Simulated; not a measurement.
# AlN2: one candidate structure, part 2 of 3

Aim: relax AlN2 from this start, Cr2B type (I4/mcm, No. 140), and see where it ends.

DFT PBE, scalar-relativistic, plane waves, PAW. The steps go on from the part before.

## Step 3: A loose first relaxation

input.yaml reads:

```yaml
crystal:
  lattice:
    - [-2.6082142105, 2.6082142105, 2.171080527]
    - [2.6082142105, -2.6082142105, 2.171080527]
    - [2.6082142105, 2.6082142105, -2.171080527]
  atoms:
    - { symbol: Al, position: [0.25, 0.25, 0.0] }
    - { symbol: Al, position: [0.75, 0.75, 0.0] }
    - { symbol: "N", position: [0.667, 0.167, 0.834] }
    - { symbol: "N", position: [0.167, 0.333, 0.5] }
    - { symbol: "N", position: [0.333, 0.833, 0.166] }
    - { symbol: "N", position: [0.833, 0.667, 0.5] }
basis:
  ecutwfc: 420
kpoints:
  mp_grid: { grid: [6, 6, 6] }
hamiltonian:
  xc: pbe
scf:
  occupations: { method: gaussian, width: 0.1 }
  lower_state_search: "off"
output:
  forces: true
  stress: true
  eigenvalues: true
relax:
  adjacent_minimum: "off"
  f_tol: 0.04
  max_steps: 70
  cell: { stress_tol: 0.4 }
```

Launch:

```bash
$ dft run input.yaml --threads 1 --pin off --max-ram 2560MiB --backend cpu --events-out ev --progress --plain --runs-dir out
```

Standard output:

```text
Warning: RAYON_NUM_THREADS=1 ignored (pool sized by the plan → 1); use --threads N
Engine: dft, aarch64-unknown-linux-gnu
Pseudopotentials: kind: paw
Pseudopotential: Al, paw, valence charge 3, recommended cutoff 420 eV (normal), Al.paw
Pseudopotential: N, paw, valence charge 5, recommended cutoff 420 eV (normal), N.paw
Functional definition: PBE
  parameter kappa = 0.804
  parameter beta = 0.06672455060314922
  exchange = pbe_x(kappa = kappa, mu = beta*pi^2/3)
  correlation = pbe_c(beta = beta)
Crystal: 6 atoms, lattice volume = 59.078 Å³
Basis set: ecut = 420 eV, 1167 PW (Γ), exchange–correlation on 60×60×60 points (8 copies of the dense FFT grid, shifted against one another)
Bands: 19, of which v1, the nominal top of the filled ones, is band 13 counted from 1 (12 counted from 0)
Symmetry: 16 space group operations
Space group: I4/mcm (ITA 140), of the structure as read, at distance tolerance 3.9e-5 Å
k-points: 30 of 216
Non-local potential: Al, projectors of the file, l = 0: 2, l = 1: 2, l = 2: 1
Non-local potential: N, projectors of the file, l = 0: 2, l = 1: 2, l = 2: 1
PAW form: soft (Blöchl's): semilocal exchange-correlation on the pseudo side does not see the compensation charge
PAW one-centre angular grid: Al, 110 points (default); XC on 64 Gauss nodes
PAW one-centre angular grid: N, 110 points (default); XC on 64 Gauss nodes
Initial density: superposition of atomic densities (neutral atoms: chi_scale 0, normalization atom), corrected by the library's trained network
Initial wavefunctions: pseudopotential atomic-orbital guess
Functional: x = pbe(κ = 0.804, μ = 0.2195149727645171), c = pbe(β = 0.06672455060314922)
SCF iter   1: F=—  HF=-2600.692744 eV  |F-HF|=—  |Δ(HF+E_count)|=         —  Δρ=1.00e-2  dr2=1.98e-2  ethr=1.77e-3  ⟨swp⟩=6.2  Hψ=3145  notcnv=0
preconditioner: auto → Kerker (q_TF=auto, 2.379 Å⁻¹)  [metal: Δε(μ)=0.042 eV  Ē_g=9.455 eV  σ=0.100 eV  W_gap=0.23  n_scr=12 (ndim 8)  ℏωp=24.6 eV  f_vac=0.000  D(μ)=3.94/eV (n_scr^D=46)]
SCF iter   2: F=—  HF=-2600.690246 eV  |F-HF|=—  |Δ(HF+E_count)|=   2.50e-3  Δρ=4.51e-3  dr2=5.23e-3  ethr=7.62e-5  ⟨swp⟩=1.0  Hψ=810  notcnv=0
SCF iter   3: F=—  HF=-2600.689407 eV  |F-HF|=—  |Δ(HF+E_count)|=   8.39e-4  Δρ=6.16e-4  dr2=1.68e-4  ethr=2.01e-5  ⟨swp⟩=2.0  Hψ=912  notcnv=0
SCF iter   4: F=—  HF=-2600.689403 eV  |F-HF|=—  |Δ(HF+E_count)|=   3.85e-6  Δρ=1.55e-4  dr2=2.35e-5  ethr=6.47e-7  ⟨swp⟩=2.1  Hψ=936  notcnv=0
SCF iter   5: F=—  HF=-2600.689412 eV  |F-HF|=—  |Δ(HF+E_count)|=   8.90e-6  Δρ=3.90e-5  dr2=1.33e-6  ethr=9.04e-8  ⟨swp⟩=2.5  Hψ=870  notcnv=0
SCF iter   6: F=-2600.689412 eV  HF=-2600.689412 eV  |F-HF|=2.03e-8  |Δ(HF+E_count)|=   7.32e-8  Δρ=9.85e-6  dr2=4.78e-8  ethr=3.85e-10  ⟨swp⟩=6.8  Hψ=2933  notcnv=0
SCF 1 converged in 6 iterations: F = -2600.689412 eV  dr2 = 4.78e-8
relax step   1: F+E_penalty+E_count = -2600.68941168 eV  Δ(F+E_penalty+E_count) = +0.000e0 eV  max|allowed force component| = 4.072e-1 eV/Å  Δτ_max = 0.0000 Å  P = -10.177 GPa  Ω = 59.078 Å³  (6 SCF iters, dr2 threshold 1.00e-7 eV, accepted)
Crystal: 6 atoms, lattice volume = 56.954 Å³
Basis set: ecut = 420 eV, 1115 PW (Γ), exchange–correlation on 60×60×60 points (8 copies of the dense FFT grid, shifted against one another)
Initial density: handed on by an earlier stage of this run
Initial wavefunctions: those handed on with the density
iter 1 solved again at ethr=6.80e-4 eV; its pass at ethr=3.10e-3 eV (dr2=1.77e-1 eV) is discarded
SCF iter   1: F=—  HF=-2602.503914 eV  |F-HF|=—  |Δ(HF+E_count)|=         —  Δρ=2.52e-2  dr2=1.77e-1  ethr=6.80e-4  ⟨swp⟩=1.0  Hψ=3767  notcnv=0
preconditioner: auto → Kerker (q_TF=auto, 2.394 Å⁻¹)  [metal: Δε(μ)=0.018 eV  Ē_g=9.977 eV  σ=0.100 eV  W_gap=0.10  n_scr=12 (ndim 8)  ℏωp=25.1 eV  f_vac=0.000  D(μ)=4.96/eV (n_scr^D=54)]
SCF iter   2: F=—  HF=-2602.463308 eV  |F-HF|=—  |Δ(HF+E_count)|=   4.06e-2  Δρ=1.11e-2  dr2=3.91e-2  ethr=6.80e-4  ⟨swp⟩=2.0  Hψ=718  notcnv=0
SCF iter   3: F=—  HF=-2602.453163 eV  |F-HF|=—  |Δ(HF+E_count)|=   1.01e-2  Δρ=1.47e-3  dr2=8.82e-4  ethr=1.50e-4  ⟨swp⟩=2.3  Hψ=952  notcnv=0
SCF iter   4: F=—  HF=-2602.452978 eV  |F-HF|=—  |Δ(HF+E_count)|=   1.85e-4  Δρ=2.50e-4  dr2=5.73e-5  ethr=3.39e-6  ⟨swp⟩=2.0  Hψ=951  notcnv=0
SCF iter   5: F=—  HF=-2602.452984 eV  |F-HF|=—  |Δ(HF+E_count)|=   5.49e-6  Δρ=7.43e-5  dr2=2.63e-6  ethr=2.20e-7  ⟨swp⟩=2.4  Hψ=927  notcnv=0
SCF iter   6: F=-2602.452983 eV  HF=-2602.452983 eV  |F-HF|=2.07e-7  |Δ(HF+E_count)|=   7.58e-7  Δρ=2.22e-5  dr2=3.71e-7  ethr=2.31e-9  ⟨swp⟩=5.9  Hψ=2608  notcnv=0
SCF 2 converged in 6 iterations: F = -2602.452983 eV  dr2 = 3.71e-7
relax step   2: F+E_penalty+E_count = -2602.45298299 eV  Δ(F+E_penalty+E_count) = -1.764e0 eV  max|allowed force component| = 3.209e-1 eV/Å  Δτ_max = 0.0131 Å  P = -11.497 GPa  Ω = 56.954 Å³  energy of the carried Pulay correction = +7.637e-3 eV  (6 SCF iters, dr2 threshold 6.00e-7 eV, accepted)
Crystal: 6 atoms, lattice volume = 53.355 Å³
Basis set: ecut = 420 eV, 1055 PW (Γ), exchange–correlation on 60×60×60 points (8 copies of the dense FFT grid, shifted against one another)
iter 1 solved again at ethr=5.73e-4 eV; its pass at ethr=3.10e-3 eV (dr2=1.49e-1 eV) is discarded
SCF iter   1: F=—  HF=-2604.302303 eV  |F-HF|=—  |Δ(HF+E_count)|=         —  Δρ=2.47e-2  dr2=1.48e-1  ethr=5.73e-4  ⟨swp⟩=1.0  Hψ=3669  notcnv=0
preconditioner: auto → Kerker (q_TF=auto, 2.420 Å⁻¹)  [metal: Δε(μ)=0.042 eV  Ē_g=10.788 eV  σ=0.100 eV  W_gap=0.23  n_scr=12 (ndim 8)  ℏωp=25.9 eV  f_vac=0.000  D(μ)=3.76/eV (n_scr^D=42)]
SCF iter   2: F=—  HF=-2604.271332 eV  |F-HF|=—  |Δ(HF+E_count)|=   3.10e-2  Δρ=1.15e-2  dr2=3.44e-2  ethr=5.71e-4  ⟨swp⟩=2.0  Hψ=703  notcnv=0
SCF iter   3: F=—  HF=-2604.263585 eV  |F-HF|=—  |Δ(HF+E_count)|=   7.75e-3  Δρ=1.31e-3  dr2=5.33e-4  ethr=1.32e-4  ⟨swp⟩=2.8  Hψ=985  notcnv=0
SCF iter   4: F=—  HF=-2604.263578 eV  |F-HF|=—  |Δ(HF+E_count)|=   6.86e-6  Δρ=2.16e-4  dr2=3.75e-5  ethr=2.05e-6  ⟨swp⟩=2.3  Hψ=956  notcnv=0
SCF iter   5: F=—  HF=-2604.263566 eV  |F-HF|=—  |Δ(HF+E_count)|=   1.27e-5  Δρ=6.41e-5  dr2=1.68e-6  ethr=1.44e-7  ⟨swp⟩=2.2  Hψ=858  notcnv=0
SCF iter   6: F=-2604.263565 eV  HF=-2604.263565 eV  |F-HF|=1.17e-7  |Δ(HF+E_count)|=   4.75e-7  Δρ=1.77e-5  dr2=2.15e-7  ethr=2.31e-9  ⟨swp⟩=5.9  Hψ=2570  notcnv=0
SCF 3 converged in 6 iterations: F = -2604.263565 eV  dr2 = 2.15e-7
relax step   3: F+E_penalty+E_count = -2604.26356507 eV  Δ(F+E_penalty+E_count) = -1.811e0 eV  max|allowed force component| = 1.150e0 eV/Å  Δτ_max = 0.0393 Å  P = -8.833 GPa  Ω = 53.355 Å³  energy of the carried Pulay correction = +2.124e-2 eV  (6 SCF iters, dr2 threshold 6.00e-7 eV, accepted)
[... from here on, the SCF cycles and remarks between the steps are left out ...]
relax step   4: F+E_penalty+E_count = -2606.24616613 eV  Δ(F+E_penalty+E_count) = -1.983e0 eV  max|allowed force component| = 1.850e0 eV/Å  Δτ_max = 0.0767 Å  P = -3.488 GPa  Ω = 49.488 Å³  energy of the carried Pulay correction = +3.686e-2 eV  (6 SCF iters, dr2 threshold 6.00e-7 eV, accepted)
relax step   5: F+E_penalty+E_count = -2608.16034938 eV  Δ(F+E_penalty+E_count) = -1.914e0 eV  max|allowed force component| = 2.638e0 eV/Å  Δτ_max = 0.0923 Å  P = +7.754 GPa  Ω = 45.633 Å³  energy of the carried Pulay correction = +5.359e-2 eV  (6 SCF iters, dr2 threshold 6.00e-7 eV, accepted)
relax step   6: F+E_penalty+E_count = -2609.50369408 eV  Δ(F+E_penalty+E_count) = -1.343e0 eV  max|allowed force component| = 2.563e-1 eV/Å  Δτ_max = 0.1841 Å  P = +37.109 GPa  Ω = 42.592 Å³  energy of the carried Pulay correction = +6.769e-2 eV  (6 SCF iters, dr2 threshold 6.00e-7 eV, accepted)
relax step   7: F+E_penalty+E_count = -2610.46483246 eV  Δ(F+E_penalty+E_count) = -9.611e-1 eV  max|allowed force component| = 1.188e-1 eV/Å  Δτ_max = 0.0401 Å  P = +13.047 GPa  Ω = 45.562 Å³  energy of the carried Pulay correction = +5.391e-2 eV  (6 SCF iters, dr2 threshold 6.00e-7 eV, accepted)
relax step   8: F+E_penalty+E_count = -2610.51365038 eV  Δ(F+E_penalty+E_count) = -4.882e-2 eV  max|allowed force component| = 5.566e-1 eV/Å  Δτ_max = 0.0118 Å  P = +4.566 GPa  Ω = 46.642 Å³  energy of the carried Pulay correction = +4.909e-2 eV  (6 SCF iters, dr2 threshold 6.00e-7 eV, accepted)
relax step   9: F+E_penalty+E_count = -2610.51881395 eV  Δ(F+E_penalty+E_count) = -5.164e-3 eV  max|allowed force component| = 6.083e-1 eV/Å  Δτ_max = 0.0339 Å  P = -2.092 GPa  Ω = 48.894 Å³  energy of the carried Pulay correction = +3.936e-2 eV  (6 SCF iters, dr2 threshold 6.00e-7 eV, accepted)
relax step  10: F+E_penalty+E_count = -2610.55562340 eV  Δ(F+E_penalty+E_count) = -3.681e-2 eV  max|allowed force component| = 3.232e-3 eV/Å  Δτ_max = 0.0162 Å  P = -0.247 GPa  Ω = 47.982 Å³  energy of the carried Pulay correction = +4.325e-2 eV  (6 SCF iters, dr2 threshold 6.00e-7 eV, accepted)
relax step  11: F+E_penalty+E_count = -2610.55589698 eV  Δ(F+E_penalty+E_count) = -2.736e-4 eV  max|allowed force component| = 1.496e-3 eV/Å  Δτ_max = 0.0000 Å  P = +0.008 GPa  Ω = 47.931 Å³  energy of the carried Pulay correction = +4.347e-2 eV  (6 SCF iters, dr2 threshold 4.96e-7 eV, accepted)
relax step  12: F+E_penalty+E_count = -2610.69611035 eV  Δ(F+E_penalty+E_count) = -1.402e-1 eV  max|allowed force component| = 7.808e-3 eV/Å  Δτ_max = 0.0000 Å  P = +2.461 GPa  Ω = 47.931 Å³  stress off target by 7.77e0 GPa  SCF on the basis re-selected at this cell (its energy is not comparable with the rows above)  (6 SCF iters)
relax step  13: F+E_penalty+E_count = -2610.70954455 eV  Δ(F+E_penalty+E_count) = -1.343e-2 eV  max|allowed force component| = 5.943e-4 eV/Å  Δτ_max = 0.0003 Å  P = +0.457 GPa  Ω = 48.475 Å³  energy of the carried Pulay correction = -2.767e-3 eV  (6 SCF iters, dr2 threshold 6.00e-7 eV, accepted)
relax step  14: F+E_penalty+E_count = -2610.70930746 eV  Δ(F+E_penalty+E_count) = +2.371e-4 eV  max|allowed force component| = 7.894e-4 eV/Å  Δτ_max = 0.0002 Å  P = -0.007 GPa  Ω = 48.597 Å³  energy of the carried Pulay correction = -3.354e-3 eV  (6 SCF iters, dr2 threshold 6.00e-7 eV, accepted)
iter 1 solved again at ethr=3.11e-8 eV; its pass at ethr=3.10e-3 eV (dr2=8.09e-6 eV) is discarded
SCF iter   1: F=—  HF=-2610.713142 eV  |F-HF|=—  |Δ(HF+E_count)|=         —  Δρ=1.36e-4  dr2=1.14e-6  ethr=3.11e-8  ⟨swp⟩=3.6  Hψ=4589  notcnv=0
preconditioner: auto → Kerker (q_TF=auto, 2.458 Å⁻¹)  [metal: Δε(μ)=0.040 eV  Ē_g=14.335 eV  σ=0.100 eV  W_gap=0.22  n_scr=14 (ndim 8)  ℏωp=27.2 eV  f_vac=0.000  D(μ)=1.10/eV (n_scr^D=8)]
SCF iter   2: F=—  HF=-2610.713133 eV  |F-HF|=—  |Δ(HF+E_count)|=   9.05e-6  Δρ=7.07e-5  dr2=2.65e-7  ethr=4.39e-9  ⟨swp⟩=2.3  Hψ=965  notcnv=0
SCF iter   3: F=—  HF=-2610.713135 eV  |F-HF|=—  |Δ(HF+E_count)|=   1.48e-6  Δρ=6.65e-6  dr2=4.43e-9  ethr=1.02e-9  ⟨swp⟩=2.0  Hψ=957  notcnv=0
iter 4 did not close the SCF: its close was put off for the readings that it lacked (scf_convergence_deferred on its scf_iter line)
SCF iter   4: F=-2610.713135 eV  HF=-2610.713135 eV  |F-HF|=1.09e-11  |Δ(HF+E_count)|=   1.13e-8  Δρ=3.59e-7  dr2=2.25e-11  ethr=1.70e-11  ⟨swp⟩=2.4  Hψ=941  notcnv=0
iter 5 did not close the SCF: its close was put off for the readings that it lacked (scf_convergence_deferred on its scf_iter line)
SCF iter   5: F=-2610.713135 eV  HF=-2610.713135 eV  |F-HF|=9.09e-13  |Δ(HF+E_count)|=  1.55e-11  Δρ=5.88e-8  dr2=1.16e-12  ethr=1.00e-12  ⟨swp⟩=1.0  Hψ=570  notcnv=0
iter 6 did not close the SCF: its close was put off for the readings that it lacked (scf_convergence_deferred on its scf_iter line)
SCF iter   6: F=-2610.713135 eV  HF=-2610.713135 eV  |F-HF|=0.00e0  |Δ(HF+E_count)|=  9.09e-13  Δρ=1.36e-8  dr2=1.06e-13  ethr=1.00e-12  ⟨swp⟩=1.0  Hψ=570  notcnv=0
iter 7 did not close the SCF: its close was put off for the readings that it lacked (scf_convergence_deferred on its scf_iter line)
SCF iter   7: F=-2610.713135 eV  HF=-2610.713135 eV  |F-HF|=0.00e0  |Δ(HF+E_count)|=    0.00e0  Δρ=2.84e-9  dr2=3.13e-15  ethr=1.00e-12  ⟨swp⟩=1.0  Hψ=570  notcnv=0
SCF iter   8: F=-2610.713135 eV  HF=-2610.713135 eV  |F-HF|=0.00e0  |Δ(HF+E_count)|=  4.55e-13  Δρ=5.31e-10  dr2=7.35e-17  ethr=1.00e-12  ⟨swp⟩=1.2  Hψ=1268  notcnv=0
SCF 15 converged in 8 iterations: F = -2610.713135 eV  dr2 = 7.35e-17
relax step  15: F+E_penalty+E_count = -2610.71313465 eV  Δ(F+E_penalty+E_count) = -3.827e-3 eV  max|allowed force component| = 1.061e-3 eV/Å  Δτ_max = 0.0000 Å  P = +0.114 GPa  Ω = 48.597 Å³  stress off target by 2.29e-1 GPa  SCF on the basis re-selected at this cell (its energy is not comparable with the rows above)  (8 SCF iters)
basis re-selected at this cell: Δ(F+E_penalty+E_count) = -3.827e-3 eV, ΔP = +0.122 GPa vs the last step (what re-selecting the basis moved, of the pressure what is left beyond the Pulay correction that the steps carried, after the strain that the cell walked since its last selection, with what the two solves' SCF thresholds leave and, on support functions, any second-order correction that the steps lacked; it is no measure of the basis error at this ecutwfc). This SCF's stress stands 2.29e-1 GPa from its target on what of the cell is left free (relax.cell.stress_tol is 4.00e-1 GPa) and its largest allowed force component is 1.06e-3 eV/Å (relax.f_tol is 4.00e-2 eV/Å): within both
SCF converged after 8 iterations
Free energy (F): -2610.713135 eV
Harris-Foulkes:  -2610.713135 eV  (|F-HF|=0.00e0)
Internal energy: -2610.707659 eV  (E = F + TS)
E sigma→0 (E₀):  -2610.710397 eV
Entropy (-TS):   -0.005476 eV (-0.913 meV/atom)
Fermi energy:    10.996478 eV
--- Per-component energies (eV) ---
  E_band       = 75.856692
  E_kinetic    = 577.991453
  E_local      = -771.149301  (includes V_loc(G=0)·N_el)
  E_nonlocal   = 201.658707
  E_hartree    = 258.293068
  E_xc         = -322.076706
  E_vxc        = -366.817068  (∫ρ·V_xc dr)
  E_paw        = -1442.496677  (= ΣΔE_a)
  E_vpaw       = -82.413588  (= ΣTr[D̂ρ^β])
  E_aug_tail   = 0.000352  (compensation charges beyond the density's cutoff)
  E_ewald      = -1112.928556
  E_smearing   = -0.005476  (= −TS)
  E_closure    = 0.000000  (closes the sum)
  Σ components = -2610.713135   (vs F -2610.713135, Δ=0.00e0)
--- Forces (eV/Å), atoms counted from 1 ---
  atom   1  Al     0.00000000     0.00000000     0.00000000
  atom   2  Al    -0.00000000     0.00000000    -0.00000000
  atom   3  N     -0.00106098    -0.00106098    -0.00000000
  atom   4  N      0.00106098    -0.00106098     0.00000000
  atom   5  N      0.00106098     0.00106098     0.00000000
  atom   6  N     -0.00106098     0.00106098    -0.00000000
  max |Σ_I F_I| component: 2.95e-17 eV/Å
--- Stress (GPa, compression-positive) ---
        0.057215      -0.000000       0.000000
       -0.000000       0.057215      -0.000000
        0.000000      -0.000000       0.228619
  P = ⅓ Tr σ = 0.1143 GPa (1.143 kbar)
--- Band table (eV; the first three rows and the last of 30) ---
  k-point 0: bands = ["-10.3500", "-7.6616", "0.0969", "0.0969", "2.3204", "4.5142", "5.0428", "5.0428", "5.4404", "6.1960", "6.9577", "8.2851", "8.2851", "13.2723", "14.6598", "15.8244", "18.5414", "21.0349", "21.0349"]
  k-point 1: bands = ["-10.1302", "-7.8428", "-0.2536", "-0.1951", "2.0805", "3.9131", "4.2756", "4.9527", "7.0890", "7.3286", "7.3973", "7.8110", "9.3205", "12.4463", "15.6949", "15.7960", "18.0970", "20.3476", "20.5287"]
  k-point 2: bands = ["-9.6100", "-8.1640", "-1.8749", "-0.6862", "3.1157", "3.5031", "4.3955", "5.3256", "7.0852", "7.4098", "7.7583", "9.6079", "10.9050", "11.0099", "15.8191", "17.7930", "17.8039", "19.6098", "19.7740"]
  k-point 29: bands = ["-9.0762", "-8.4840", "-1.1841", "-1.1841", "0.8579", "3.8767", "4.0916", "5.7882", "5.7882", "6.3577", "8.0681", "11.6264", "11.6264", "13.9164", "17.1171", "19.3547", "19.9805", "19.9805", "20.1966"]
--- Relaxed structure (13 steps of the walk, 13 accepted, 2 SCFs on fresh bases) ---
  F+E_penalty+E_count = -2610.71313465 eV   max|allowed force component| = 1.061e-3 eV/Å   (the final SCF, on the basis selected at the relaxed cell)
  cell:  # Å, volume = 48.5965 Å³
    - [-2.1430335022207805, 2.1430335022207805, 2.6453752610153076]
    - [2.1430335022207805, -2.1430335022207805, 2.6453752610153076]
    - [2.1430335022207805, 2.1430335022207805, -2.6453752610153076]
  atoms:
    - { symbol: Al, position: [0.25000000000000006, 0.25000000000000006, -3.325500392171127e-19] }
    - { symbol: Al, position: [0.7500000000000001, 0.7500000000000001, -3.325500392171127e-19] }
    - { symbol: N, position: [0.6092563659290774, 0.10925636592907748, 0.7185127318581548] }
    - { symbol: N, position: [0.10925636592907738, 0.3907436340709227, 0.5000000000000001] }
    - { symbol: N, position: [0.3907436340709226, 0.8907436340709226, 0.2814872681418453] }
    - { symbol: N, position: [0.8907436340709227, 0.6092563659290776, 0.5000000000000001] }
```

Run time: 29 s. Hardware: 1 thread of Arm Neoverse V2, shared host; peak memory 0.32 GiB.

The steps of the relaxation:

| step | E - E(step 1) (eV/cell) | largest force component (eV/Å) | pressure (GPa) | volume (Å³) |
| --- | --- | --- | --- | --- |
| 1 | 0.0000 | 0.4072 | -10.18 | 59.08 |
| 2 | -1.7636 | 0.3209 | -11.50 | 56.95 |
| 3 | -3.5742 | 1.1501 | -8.83 | 53.35 |
| 4 | -5.5568 | 1.8504 | -3.49 | 49.49 |
| 5 | -7.4709 | 2.6382 | 7.75 | 45.63 |
| 6 | -8.8143 | 0.2563 | 37.11 | 42.59 |
| 7 | -9.7754 | 0.1188 | 13.05 | 45.56 |
| 8 | -9.8242 | 0.5566 | 4.57 | 46.64 |
| 9 | -9.8294 | 0.6083 | -2.09 | 48.89 |
| 10 | -9.8662 | 0.0032 | -0.25 | 47.98 |
| 11 | -9.8665 | 0.0015 | 0.01 | 47.93 |
| 12 | -10.0067 | 0.0078 | 2.46 | 47.93 |
| 13 | -10.0201 | 0.0006 | 0.46 | 48.48 |
| 14 | -10.0199 | 0.0008 | -0.01 | 48.60 |
| 15 | -10.0237 | 0.0011 | 0.11 | 48.60 |

Step 1 is the start. Steps 12, 15 each repeat the geometry before them on a plane-wave basis chosen anew, so the energy can jump there without any move.

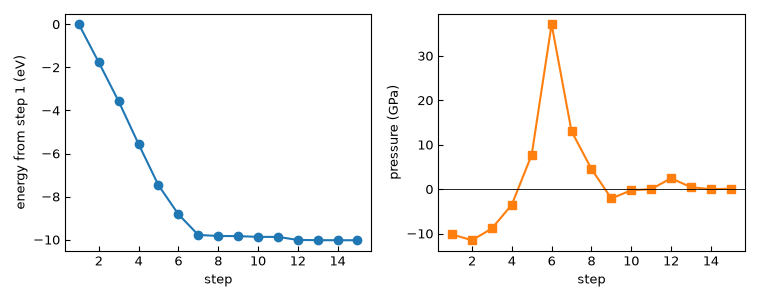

Energy and pressure along the relaxation.

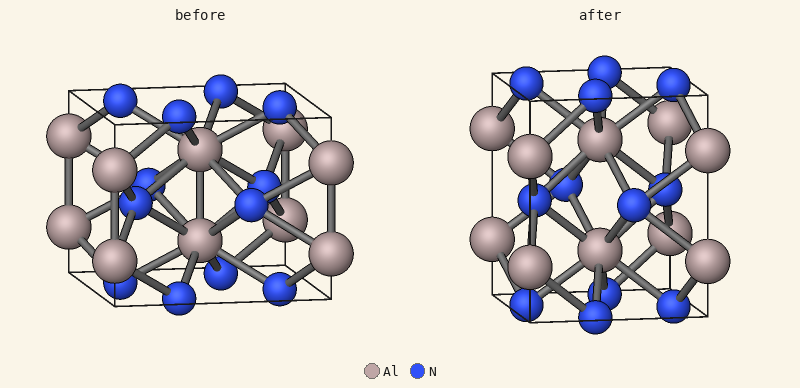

Before and after, at one scale.

Lengths and angles in the start's conventional setting:

|  | before | after | change |
| --- | --- | --- | --- |
| a (Å) | 5.216 | 4.286 | -17.8 % |
| b (Å) | 5.216 | 4.286 | -17.8 % |
| c (Å) | 4.342 | 5.291 | +21.8 % |
| volume (Å³/atom) | 9.85 | 8.10 | -17.7 % |
| shortest distance (Å) | 2.171 | 1.324 | -39.0 % |
| space group (0.01 Å) | I4/mcm | I4/mcm | same |

Forces and stress were held to the start's 16 operations: a distortion of lower symmetry was not tested.

[end of part 2 of 3]
